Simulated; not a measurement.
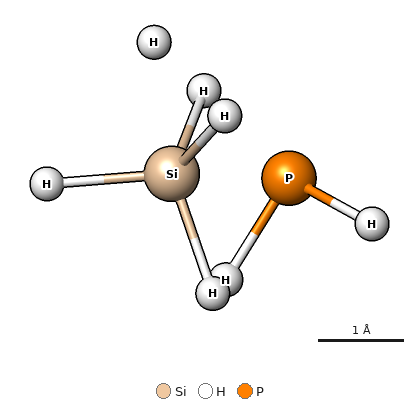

*The structure as given in the input (ball-and-stick view, seen at a tilt).*

Bond lengths as drawn: H–P 1.43 Å and H–Si 1.49 to 1.71 Å.

**Molecular dynamics of SiPH₇ (part 1 of 3)**

The run: molecular dynamics of SiPH₇. Method and program: RKS B3LYP/def2-SVP.

It belongs to a series of runs on one base structure; here: dynamics from the highest image of the converged band.

## Output
```
Engine: dft, aarch64-unknown-linux-gnu
Functional definition: B3LYP
  parameter a0 = 0.2
  parameter ax = 0.72
  parameter ac = 0.81
  exchange = (1 - a0 - ax)*slater_x + ax*b88_x + a0*exact_x
  correlation = (1 - ac)*vwn_rpa_c + ac*lyp_c
737 factors; integrals over basis functions are off by at most 3.1e-4 eV
mean field evaluation 1: about -17271.9956 eV, gradient 1.1e1 eV
mean field evaluation 2: about -17272.3603 eV, gradient 5.4e0 eV
mean field evaluation 4: about -17272.4527 eV, gradient 6.3e-1 eV
mean field evaluation 8: about -17272.4525 eV, gradient 4.0e-3 eV
mean field -17272.45246337 eV, -634.7509203402 hartree, gradient 2.9e-5 eV, S^2 0.000000; 0 other end points of the search recorded, 0 dependent functions left out
the calculation of the forces begins
reference -17272.45270505 eV, -634.7509292215 hartree; 18, 18 occupied and 53, 53 virtual orbitals, 737 factors
md step     0: t =     0.00 fs  T =   300.0 K  F+E_penalty+E_count = -17272.45246337 eV  E_kin = 0.271446 eV  conserved = -17272.18101738 eV  (22 SCF iters)
these checks for a lower state are left out or cut short: starts, cluster_reference, orbital_swaps, neighbouring_geometries, increment
737 factors; integrals over basis functions are off by at most 3.1e-4 eV
mean field evaluation 16: about -17272.4496 eV, gradient 2.6e-2 eV
mean field -17272.44959979 eV, -634.7508151053 hartree, gradient 1.5e-5 eV, S^2 0.000000; 0 other end points of the search recorded, 0 dependent functions left out
the calculation of the forces begins
reference -17272.44984135 eV, -634.7508239825 hartree; 18, 18 occupied and 53, 53 virtual orbitals, 737 factors
md step     1: t =     0.50 fs  T =   296.9 K  F+E_penalty+E_count = -17272.44959979 eV  E_kin = 0.268598 eV  conserved = -17272.18100205 eV  (23 SCF iters)
[... from here on the SCF iterations and repeated set-up lines of each step are left out, up to the last step ...]
md step     2: t =     1.00 fs  T =   287.5 K  F+E_penalty+E_count = -17272.44112055 eV  E_kin = 0.260165 eV  conserved = -17272.18095558 eV  (23 SCF iters)
md step     3: t =     1.50 fs  T =   272.9 K  F+E_penalty+E_count = -17272.42776476 eV  E_kin = 0.246883 eV  conserved = -17272.18088222 eV  (23 SCF iters)
md step     4: t =     2.00 fs  T =   254.1 K  F+E_penalty+E_count = -17272.41069423 eV  E_kin = 0.229903 eV  conserved = -17272.18079130 eV  (23 SCF iters)
md step     5: t =     2.50 fs  T =   232.8 K  F+E_penalty+E_count = -17272.39135315 eV  E_kin = 0.210660 eV  conserved = -17272.18069325 eV  (23 SCF iters)
md step     6: t =     3.00 fs  T =   210.7 K  F+E_penalty+E_count = -17272.37129085 eV  E_kin = 0.190690 eV  conserved = -17272.18060082 eV  (23 SCF iters)
md step     7: t =     3.50 fs  T =   189.5 K  F+E_penalty+E_count = -17272.35196921 eV  E_kin = 0.171445 eV  conserved = -17272.18052432 eV  (23 SCF iters)
md step     8: t =     4.00 fs  T =   170.3 K  F+E_penalty+E_count = -17272.33460316 eV  E_kin = 0.154133 eV  conserved = -17272.18046982 eV  (23 SCF iters)
md step     9: t =     4.50 fs  T =   154.3 K  F+E_penalty+E_count = -17272.32006555 eV  E_kin = 0.139628 eV  conserved = -17272.18043798 eV  (23 SCF iters)
md step    10: t =     5.00 fs  T =   142.0 K  F+E_penalty+E_count = -17272.30887473 eV  E_kin = 0.128450 eV  conserved = -17272.18042437 eV  (23 SCF iters)
md step    11: t =     5.50 fs  T =   133.6 K  F+E_penalty+E_count = -17272.30126059 eV  E_kin = 0.120839 eV  conserved = -17272.18042147 eV  (23 SCF iters)
md step    12: t =     6.00 fs  T =   129.2 K  F+E_penalty+E_count = -17272.29728248 eV  E_kin = 0.116863 eV  conserved = -17272.18041965 eV  (23 SCF iters)
md step    13: t =     6.50 fs  T =   128.8 K  F+E_penalty+E_count = -17272.29697095 eV  E_kin = 0.116559 eV  conserved = -17272.18041233 eV  (23 SCF iters)
md step    14: t =     7.00 fs  T =   132.7 K  F+E_penalty+E_count = -17272.30044968 eV  E_kin = 0.120056 eV  conserved = -17272.18039354 eV  (23 SCF iters)
md step    15: t =     7.50 fs  T =   141.1 K  F+E_penalty+E_count = -17272.30802794 eV  E_kin = 0.127667 eV  conserved = -17272.18036120 eV  (23 SCF iters)
md step    16: t =     8.00 fs  T =   154.6 K  F+E_penalty+E_count = -17272.32024219 eV  E_kin = 0.139925 eV  conserved = -17272.18031701 eV  (23 SCF iters)
md step    17: t =     8.50 fs  T =   174.2 K  F+E_penalty+E_count = -17272.33784383 eV  E_kin = 0.157578 eV  conserved = -17272.18026563 eV  (23 SCF iters)
md step    18: t =     9.00 fs  T =   200.6 K  F+E_penalty+E_count = -17272.36173263 eV  E_kin = 0.181516 eV  conserved = -17272.18021666 eV  (23 SCF iters)
md step    19: t =     9.50 fs  T =   235.0 K  F+E_penalty+E_count = -17272.39282590 eV  E_kin = 0.212641 eV  conserved = -17272.18018440 eV  (23 SCF iters)
md step    20: t =    10.00 fs  T =   278.2 K  F+E_penalty+E_count = -17272.43186355 eV  E_kin = 0.251678 eV  conserved = -17272.18018587 eV  (22 SCF iters)
md step    21: t =    10.50 fs  T =   330.4 K  F+E_penalty+E_count = -17272.47917056 eV  E_kin = 0.298932 eV  conserved = -17272.18023827 eV  (21 SCF iters)
md step    22: t =    11.00 fs  T =   391.3 K  F+E_penalty+E_count = -17272.53444161 eV  E_kin = 0.354096 eV  conserved = -17272.18034541 eV  (22 SCF iters)
md step    23: t =    11.50 fs  T =   460.0 K  F+E_penalty+E_count = -17272.59672082 eV  E_kin = 0.416240 eV  conserved = -17272.18048110 eV  (23 SCF iters)
md step    24: t =    12.00 fs  T =   535.2 K  F+E_penalty+E_count = -17272.66481810 eV  E_kin = 0.484243 eV  conserved = -17272.18057518 eV  (23 SCF iters)
md step    25: t =    12.50 fs  T =   616.5 K  F+E_penalty+E_count = -17272.73831439 eV  E_kin = 0.557780 eV  conserved = -17272.18053426 eV  (22 SCF iters)
md step    26: t =    13.00 fs  T =   705.6 K  F+E_penalty+E_count = -17272.81878680 eV  E_kin = 0.638462 eV  conserved = -17272.18032464 eV  (21 SCF iters)
md step    27: t =    13.50 fs  T =   806.8 K  F+E_penalty+E_count = -17272.91004492 eV  E_kin = 0.729970 eV  conserved = -17272.18007506 eV  (22 SCF iters)
md step    28: t =    14.00 fs  T =   923.9 K  F+E_penalty+E_count = -17273.01605130 eV  E_kin = 0.836003 eV  conserved = -17272.18004790 eV  (22 SCF iters)
md step    29: t =    14.50 fs  T =  1057.4 K  F+E_penalty+E_count = -17273.13714005 eV  E_kin = 0.956736 eV  conserved = -17272.18040430 eV  (21 SCF iters)
md step    30: t =    15.00 fs  T =  1201.2 K  F+E_penalty+E_count = -17273.26786684 eV  E_kin = 1.086868 eV  conserved = -17272.18099907 eV  (21 SCF iters)
md step    31: t =    15.50 fs  T =  1345.8 K  F+E_penalty+E_count = -17273.39921076 eV  E_kin = 1.217715 eV  conserved = -17272.18149604 eV  (22 SCF iters)
md step    32: t =    16.00 fs  T =  1483.0 K  F+E_penalty+E_count = -17273.52350227 eV  E_kin = 1.341838 eV  conserved = -17272.18166381 eV  (22 SCF iters)
md step    33: t =    16.50 fs  T =  1609.7 K  F+E_penalty+E_count = -17273.63795959 eV  E_kin = 1.456453 eV  conserved = -17272.18150609 eV  (22 SCF iters)
md step    34: t =    17.00 fs  T =  1728.1 K  F+E_penalty+E_count = -17273.74479996 eV  E_kin = 1.563618 eV  conserved = -17272.18118178 eV  (22 SCF iters)
md step    35: t =    17.50 fs  T =  1843.5 K  F+E_penalty+E_count = -17273.84889573 eV  E_kin = 1.668015 eV  conserved = -17272.18088109 eV  (21 SCF iters)
md step    36: t =    18.00 fs  T =  1960.7 K  F+E_penalty+E_count = -17273.95481506 eV  E_kin = 1.774061 eV  conserved = -17272.18075411 eV  (21 SCF iters)
md step    37: t =    18.50 fs  T =  2081.7 K  F+E_penalty+E_count = -17274.06443110 eV  E_kin = 1.883549 eV  conserved = -17272.18088221 eV  (22 SCF iters)
md step    38: t =    19.00 fs  T =  2204.2 K  F+E_penalty+E_count = -17274.17562909 eV  E_kin = 1.994370 eV  conserved = -17272.18125938 eV  (21 SCF iters)
md step    39: t =    19.50 fs  T =  2321.7 K  F+E_penalty+E_count = -17274.28249313 eV  E_kin = 2.100737 eV  conserved = -17272.18175572 eV  (21 SCF iters)
md step    40: t =    20.00 fs  T =  2426.3 K  F+E_penalty+E_count = -17274.37746328 eV  E_kin = 2.195358 eV  conserved = -17272.18210522 eV  (21 SCF iters)
md step    41: t =    20.50 fs  T =  2512.6 K  F+E_penalty+E_count = -17274.45548086 eV  E_kin = 2.273473 eV  conserved = -17272.18200750 eV  (22 SCF iters)
md step    42: t =    21.00 fs  T =  2582.7 K  F+E_penalty+E_count = -17274.51833113 eV  E_kin = 2.336919 eV  conserved = -17272.18141224 eV  (21 SCF iters)
md step    43: t =    21.50 fs  T =  2646.1 K  F+E_penalty+E_count = -17274.57498731 eV  E_kin = 2.394232 eV  conserved = -17272.18075495 eV  (22 SCF iters)
md step    44: t =    22.00 fs  T =  2712.5 K  F+E_penalty+E_count = -17274.63502188 eV  E_kin = 2.454368 eV  conserved = -17272.18065395 eV  (21 SCF iters)
md step    45: t =    22.50 fs  T =  2783.5 K  F+E_penalty+E_count = -17274.69980346 eV  E_kin = 2.518598 eV  conserved = -17272.18120504 eV  (22 SCF iters)
md step    46: t =    23.00 fs  T =  2850.7 K  F+E_penalty+E_count = -17274.76119697 eV  E_kin = 2.579343 eV  conserved = -17272.18185403 eV  (22 SCF iters)
md step    47: t =    23.50 fs  T =  2903.7 K  F+E_penalty+E_count = -17274.80940637 eV  E_kin = 2.627344 eV  conserved = -17272.18206216 eV  (21 SCF iters)
md step    48: t =    24.00 fs  T =  2938.9 K  F+E_penalty+E_count = -17274.84097968 eV  E_kin = 2.659216 eV  conserved = -17272.18176372 eV  (21 SCF iters)
md step    49: t =    24.50 fs  T =  2960.8 K  F+E_penalty+E_count = -17274.86020682 eV  E_kin = 2.678989 eV  conserved = -17272.18121744 eV  (22 SCF iters)
md step    50: t =    25.00 fs  T =  2978.2 K  F+E_penalty+E_count = -17274.87542143 eV  E_kin = 2.694703 eV  conserved = -17272.18071819 eV  (22 SCF iters)
md step    51: t =    25.50 fs  T =  2999.4 K  F+E_penalty+E_count = -17274.89440925 eV  E_kin = 2.713951 eV  conserved = -17272.18045788 eV  (22 SCF iters)
md step    52: t =    26.00 fs  T =  3029.1 K  F+E_penalty+E_count = -17274.92126470 eV  E_kin = 2.740755 eV  conserved = -17272.18050981 eV  (22 SCF iters)
md step    53: t =    26.50 fs  T =  3066.1 K  F+E_penalty+E_count = -17274.95512873 eV  E_kin = 2.774282 eV  conserved = -17272.18084646 eV  (22 SCF iters)
md step    54: t =    27.00 fs  T =  3104.8 K  F+E_penalty+E_count = -17274.99061635 eV  E_kin = 2.809273 eV  conserved = -17272.18134314 eV  (21 SCF iters)
md step    55: t =    27.50 fs  T =  3136.8 K  F+E_penalty+E_count = -17275.01997353 eV  E_kin = 2.838227 eV  conserved = -17272.18174691 eV  (22 SCF iters)
md step    56: t =    28.00 fs  T =  3155.7 K  F+E_penalty+E_count = -17275.03709789 eV  E_kin = 2.855345 eV  conserved = -17272.18175273 eV  (23 SCF iters)
md step    57: t =    28.50 fs  T =  3161.8 K  F+E_penalty+E_count = -17275.04206962 eV  E_kin = 2.860820 eV  conserved = -17272.18124991 eV  (22 SCF iters)
md step    58: t =    29.00 fs  T =  3163.0 K  F+E_penalty+E_count = -17275.04250996 eV  E_kin = 2.861939 eV  conserved = -17272.18057063 eV  (22 SCF iters)
md step    59: t =    29.50 fs  T =  3169.7 K  F+E_penalty+E_count = -17275.04838963 eV  E_kin = 2.868052 eV  conserved = -17272.18033811 eV  (22 SCF iters)
md step    60: t =    30.00 fs  T =  3185.4 K  F+E_penalty+E_count = -17275.06301267 eV  E_kin = 2.882204 eV  conserved = -17272.18080836 eV  (22 SCF iters)
md step    61: t =    30.50 fs  T =  3202.8 K  F+E_penalty+E_count = -17275.07946961 eV  E_kin = 2.897937 eV  conserved = -17272.18153240 eV  (23 SCF iters)
md step    62: t =    31.00 fs  T =  3210.7 K  F+E_penalty+E_count = -17275.08696829 eV  E_kin = 2.905066 eV  conserved = -17272.18190208 eV  (23 SCF iters)
md step    63: t =    31.50 fs  T =  3202.8 K  F+E_penalty+E_count = -17275.07970336 eV  E_kin = 2.897969 eV  conserved = -17272.18173460 eV  (23 SCF iters)
md step    64: t =    32.00 fs  T =  3181.5 K  F+E_penalty+E_count = -17275.05996564 eV  E_kin = 2.878728 eV  conserved = -17272.18123747 eV  (23 SCF iters)
md step    65: t =    32.50 fs  T =  3154.9 K  F+E_penalty+E_count = -17275.03532334 eV  E_kin = 2.854612 eV  conserved = -17272.18071143 eV  (23 SCF iters)
md step    66: t =    33.00 fs  T =  3131.7 K  F+E_penalty+E_count = -17275.01400030 eV  E_kin = 2.833625 eV  conserved = -17272.18037580 eV  (23 SCF iters)
md step    67: t =    33.50 fs  T =  3117.7 K  F+E_penalty+E_count = -17275.00130824 eV  E_kin = 2.820972 eV  conserved = -17272.18033640 eV  (22 SCF iters)
md step    68: t =    34.00 fs  T =  3113.6 K  F+E_penalty+E_count = -17274.99785712 eV  E_kin = 2.817256 eV  conserved = -17272.18060104 eV  (21 SCF iters)
md step    69: t =    34.50 fs  T =  3114.8 K  F+E_penalty+E_count = -17274.99944788 eV  E_kin = 2.818374 eV  conserved = -17272.18107384 eV  (21 SCF iters)
md step    70: t =    35.00 fs  T =  3113.5 K  F+E_penalty+E_count = -17274.99871390 eV  E_kin = 2.817177 eV  conserved = -17272.18153689 eV  (22 SCF iters)
md step    71: t =    35.50 fs  T =  3102.2 K  F+E_penalty+E_count = -17274.98865830 eV  E_kin = 2.806972 eV  conserved = -17272.18168604 eV  (22 SCF iters)
md step    72: t =    36.00 fs  T =  3079.0 K  F+E_penalty+E_count = -17274.96728138 eV  E_kin = 2.785958 eV  conserved = -17272.18132369 eV  (21 SCF iters)
md step    73: t =    36.50 fs  T =  3049.9 K  F+E_penalty+E_count = -17274.94024819 eV  E_kin = 2.759595 eV  conserved = -17272.18065309 eV  (22 SCF iters)
md step    74: t =    37.00 fs  T =  3025.2 K  F+E_penalty+E_count = -17274.91751666 eV  E_kin = 2.737239 eV  conserved = -17272.18027800 eV  (22 SCF iters)
md step    75: t =    37.50 fs  T =  3010.5 K  F+E_penalty+E_count = -17274.90454845 eV  E_kin = 2.723946 eV  conserved = -17272.18060219 eV  (21 SCF iters)
md step    76: t =    38.00 fs  T =  3000.9 K  F+E_penalty+E_count = -17274.89661408 eV  E_kin = 2.715285 eV  conserved = -17272.18132930 eV  (22 SCF iters)
md step    77: t =    38.50 fs  T =  2985.3 K  F+E_penalty+E_count = -17274.88296338 eV  E_kin = 2.701135 eV  conserved = -17272.18182849 eV  (21 SCF iters)
md step    78: t =    39.00 fs  T =  2955.5 K  F+E_penalty+E_count = -17274.85596327 eV  E_kin = 2.674173 eV  conserved = -17272.18178985 eV  (21 SCF iters)
md step    79: t =    39.50 fs  T =  2911.7 K  F+E_penalty+E_count = -17274.81595992 eV  E_kin = 2.634609 eV  conserved = -17272.18135099 eV  (21 SCF iters)
md step    80: t =    40.00 fs  T =  2861.1 K  F+E_penalty+E_count = -17274.76957580 eV  E_kin = 2.588758 eV  conserved = -17272.18081735 eV  (21 SCF iters)
md step    81: t =    40.50 fs  T =  2812.4 K  F+E_penalty+E_count = -17274.72514558 eV  E_kin = 2.544712 eV  conserved = -17272.18043365 eV  (21 SCF iters)
md step    82: t =    41.00 fs  T =  2772.3 K  F+E_penalty+E_count = -17274.68877217 eV  E_kin = 2.508444 eV  conserved = -17272.18032826 eV  (21 SCF iters)
md step    83: t =    41.50 fs  T =  2742.7 K  F+E_penalty+E_count = -17274.66215434 eV  E_kin = 2.481627 eV  conserved = -17272.18052765 eV  (21 SCF iters)
md step    84: t =    42.00 fs  T =  2720.1 K  F+E_penalty+E_count = -17274.64214284 eV  E_kin = 2.461184 eV  conserved = -17272.18095922 eV  (23 SCF iters)
md step    85: t =    42.50 fs  T =  2697.3 K  F+E_penalty+E_count = -17274.62198700 eV  E_kin = 2.440553 eV  conserved = -17272.18143438 eV  (22 SCF iters)
md step    86: t =    43.00 fs  T =  2666.6 K  F+E_penalty+E_count = -17274.59443338 eV  E_kin = 2.412770 eV  conserved = -17272.18166369 eV  (22 SCF iters)
md step    87: t =    43.50 fs  T =  2624.6 K  F+E_penalty+E_count = -17274.55622812 eV  E_kin = 2.374830 eV  conserved = -17272.18139808 eV  (22 SCF iters)
md step    88: t =    44.00 fs  T =  2576.1 K  F+E_penalty+E_count = -17274.51162935 eV  E_kin = 2.330905 eV  conserved = -17272.18072442 eV  (22 SCF iters)
md step    89: t =    44.50 fs  T =  2531.5 K  F+E_penalty+E_count = -17274.47073398 eV  E_kin = 2.290550 eV  conserved = -17272.18018371 eV  (21 SCF iters)
md step    90: t =    45.00 fs  T =  2499.0 K  F+E_penalty+E_count = -17274.44147041 eV  E_kin = 2.261170 eV  conserved = -17272.18030045 eV  (21 SCF iters)
md step    91: t =    45.50 fs  T =  2477.0 K  F+E_penalty+E_count = -17274.42215445 eV  E_kin = 2.241195 eV  conserved = -17272.18095900 eV  (21 SCF iters)
md step    92: t =    46.00 fs  T =  2455.3 K  F+E_penalty+E_count = -17274.40313614 eV  E_kin = 2.221596 eV  conserved = -17272.18153965 eV  (21 SCF iters)
md step    93: t =    46.50 fs  T =  2424.8 K  F+E_penalty+E_count = -17274.37566316 eV  E_kin = 2.194051 eV  conserved = -17272.18161216 eV  (21 SCF iters)
md step    94: t =    47.00 fs  T =  2384.1 K  F+E_penalty+E_count = -17274.33842930 eV  E_kin = 2.157210 eV  conserved = -17272.18121909 eV  (21 SCF iters)
md step    95: t =    47.50 fs  T =  2339.3 K  F+E_penalty+E_count = -17274.29732129 eV  E_kin = 2.116670 eV  conserved = -17272.18065144 eV  (21 SCF iters)
md step    96: t =    48.00 fs  T =  2299.9 K  F+E_penalty+E_count = -17274.26114703 eV  E_kin = 2.080962 eV  conserved = -17272.18018539 eV  (21 SCF iters)
md step    97: t =    48.50 fs  T =  2273.7 K  F+E_penalty+E_count = -17274.23727123 eV  E_kin = 2.057286 eV  conserved = -17272.17998512 eV  (21 SCF iters)
md step    98: t =    49.00 fs  T =  2264.3 K  F+E_penalty+E_count = -17274.22889379 eV  E_kin = 2.048791 eV  conserved = -17272.18010327 eV  (21 SCF iters)
md step    99: t =    49.50 fs  T =  2269.7 K  F+E_penalty+E_count = -17274.23413604 eV  E_kin = 2.053640 eV  conserved = -17272.18049645 eV  (21 SCF iters)
md step   100: t =    50.00 fs  T =  2283.1 K  F+E_penalty+E_count = -17274.24680874 eV  E_kin = 2.065801 eV  conserved = -17272.18100772 eV  (21 SCF iters)
md step   101: t =    50.50 fs  T =  2296.2 K  F+E_penalty+E_count = -17274.25903511 eV  E_kin = 2.077673 eV  conserved = -17272.18136232 eV  (21 SCF iters)
md step   102: t =    51.00 fs  T =  2303.6 K  F+E_penalty+E_count = -17274.26558331 eV  E_kin = 2.084313 eV  conserved = -17272.18127055 eV  (21 SCF iters)
md step   103: t =    51.50 fs  T =  2307.0 K  F+E_penalty+E_count = -17274.26809093 eV  E_kin = 2.087391 eV  conserved = -17272.18070028 eV  (21 SCF iters)
md step   104: t =    52.00 fs  T =  2315.5 K  F+E_penalty+E_count = -17274.27516783 eV  E_kin = 2.095078 eV  conserved = -17272.18008970 eV  (21 SCF iters)
md step   105: t =    52.50 fs  T =  2338.3 K  F+E_penalty+E_count = -17274.29575641 eV  E_kin = 2.115716 eV  conserved = -17272.18004061 eV  (21 SCF iters)
md step   106: t =    53.00 fs  T =  2376.1 K  F+E_penalty+E_count = -17274.33054394 eV  E_kin = 2.149912 eV  conserved = -17272.18063172 eV  (22 SCF iters)
md step   107: t =    53.50 fs  T =  2419.9 K  F+E_penalty+E_count = -17274.37086651 eV  E_kin = 2.189550 eV  conserved = -17272.18131634 eV  (21 SCF iters)
md step   108: t =    54.00 fs  T =  2458.9 K  F+E_penalty+E_count = -17274.40647003 eV  E_kin = 2.224904 eV  conserved = -17272.18156562 eV  (21 SCF iters)
md step   109: t =    54.50 fs  T =  2488.9 K  F+E_penalty+E_count = -17274.43336219 eV  E_kin = 2.252050 eV  conserved = -17272.18131235 eV  (21 SCF iters)
md step   110: t =    55.00 fs  T =  2513.6 K  F+E_penalty+E_count = -17274.45519785 eV  E_kin = 2.274383 eV  conserved = -17272.18081486 eV  (21 SCF iters)
md step   111: t =    55.50 fs  T =  2541.1 K  F+E_penalty+E_count = -17274.47961719 eV  E_kin = 2.299253 eV  conserved = -17272.18036387 eV  (21 SCF iters)
md step   112: t =    56.00 fs  T =  2579.0 K  F+E_penalty+E_count = -17274.51371461 eV  E_kin = 2.333568 eV  conserved = -17272.18014709 eV  (21 SCF iters)
md step   113: t =    56.50 fs  T =  2631.1 K  F+E_penalty+E_count = -17274.56094714 eV  E_kin = 2.380709 eV  conserved = -17272.18023788 eV  (20 SCF iters)
```

Timing: the B3LYP/def2-SVP dynamics run behind this (9 atoms in its input) took 4.6 min of wall time on one thread of Arm Neoverse V2, with a peak memory of 0.12 GiB. Command: `dft run input.yaml --threads 1 --pin off --max-ram 2048MiB --backend cpu --events-out ev --progress --plain --runs-dir out`. The host was shared, so the time is rough. The program was a development build.
